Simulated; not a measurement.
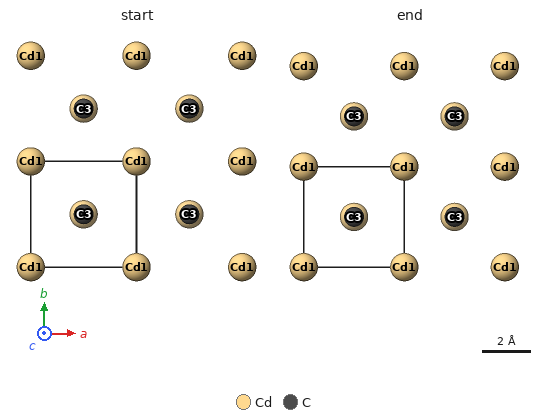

The structure of solid CdC2 (a generated structure, set up in I4/mmm) before (left) and after (right) a relaxation, at one scale.

A ball-and-stick model of the conventional cell (2 times the calculation's cell), repeated 2 × 2 × 1 with one cell outlined, seen along the c axis. Lengths and directions refer to the drawn axes.

Case: relaxed at 2 GPa.

Method: DFT PBE, scalar-relativistic, plane waves, PAW. Settings: plane-wave cutoff 420 eV; k-point mesh 8 × 8 × 8; occupations fixed; target pressure 2 GPa; no spin polarisation; cell and atoms relaxed; force threshold 0.001 eV/Å; at most 60 steps.

### Summarise the run.

After 6 accepted moves (8 points after the start) the energy has risen by 26.7 meV per cell of the calculation. With the target pressure of 2 GPa, the enthalpy E + pV changes by −34.3 meV per cell of the calculation. The largest force component goes from 0.00098 to under 0.0001 eV/Å. The pressure goes from 0.01 to 2.00 GPa. The SCF was repeated twice at an unchanged geometry on a basis and grid sized afresh for the cell, which shifted the energy by 4.5 meV per cell of the calculation at most. No atom moves by more than 0.005 Å relative to the cell. The volume changes by −9.2 %, with a = b 4.435 → 4.217 Å (−4.9 %), c 5.435 → 5.461 Å (+0.5 %). Among the contacts that change: C–Cd 2.096 → 2.109 Å. The space group stays I4/mmm (No. 139). The run took of the order of 14 core-seconds on a shared host.
